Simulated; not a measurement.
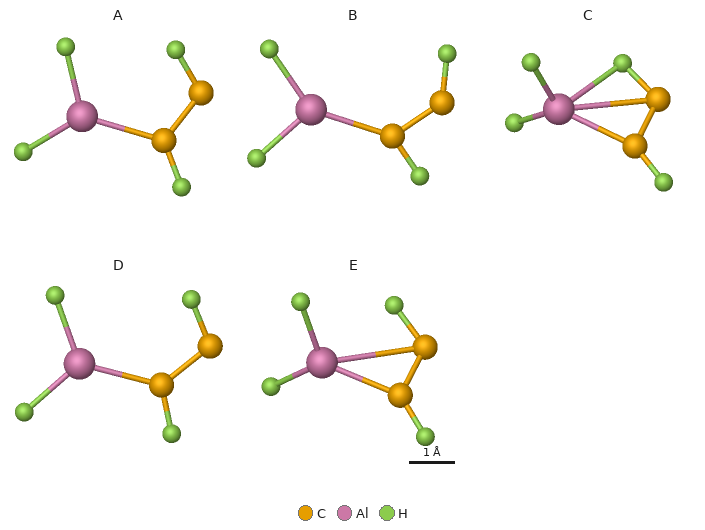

5 geometries from one relaxation of C2H4Al (charge −1), in shuffled order. The picture is a ball-and-stick view, seen face on.

The run was meant to prepare an end point of a later path (hydrogen shift) calculation, from a guessed geometry; whether the relaxed structure still is that end point isn't judged here.

Method: RKS r2SCANh-D4/def2-SVP. Settings: no spin polarisation; force threshold 0.02 eV/Å; at most 50 steps.

**Order the frames from highest to lowest energy.**

B, D, A, E, C. They are steps 0, 4, 8, 11, 17, at +2.137 eV, +0.742 eV, +0.611 eV, +0.184 eV relative to the last. Over 16 accepted moves (17 points after the start) the energy falls by 2.137 eV. The largest force component goes from 3.2 to 0.012 eV/Å. The line search rejected the trial step at point 14 of the run, counted from 0. The largest move after the best rigid fit is that of an H atom, 1.55 Å. Largest moves by element: H 1.55 Å, C 0.54 Å, Al 0.29 Å. Some distances before and after: Al–H 3.286 → 1.939 Å, Al–C 2.930 → 2.279 Å, C–H 1.106 → 1.179 Å, Al–H 1.656 → 1.622 Å. Bond angles that change, for instance: C–C–Al 127.9° → 87.3°, C–C–H 89.6° → 121.2°, C–Al–H 142.6° → 123.4°. Among other motions, torsion angles change about Al–C by about 90°.

Limits of the set-up: the basis has no diffuse functions, which an anion needs.

Timing: the r2SCANh-D4/def2-SVP relaxation behind this (7 atoms in its input) took 54 s on one thread (processor not recorded). Launch command: `dft run input.yaml --threads 1 --pin off --max-ram 2048MiB --backend cpu --events-out ev --progress --plain --runs-dir out`. The program was a development build.
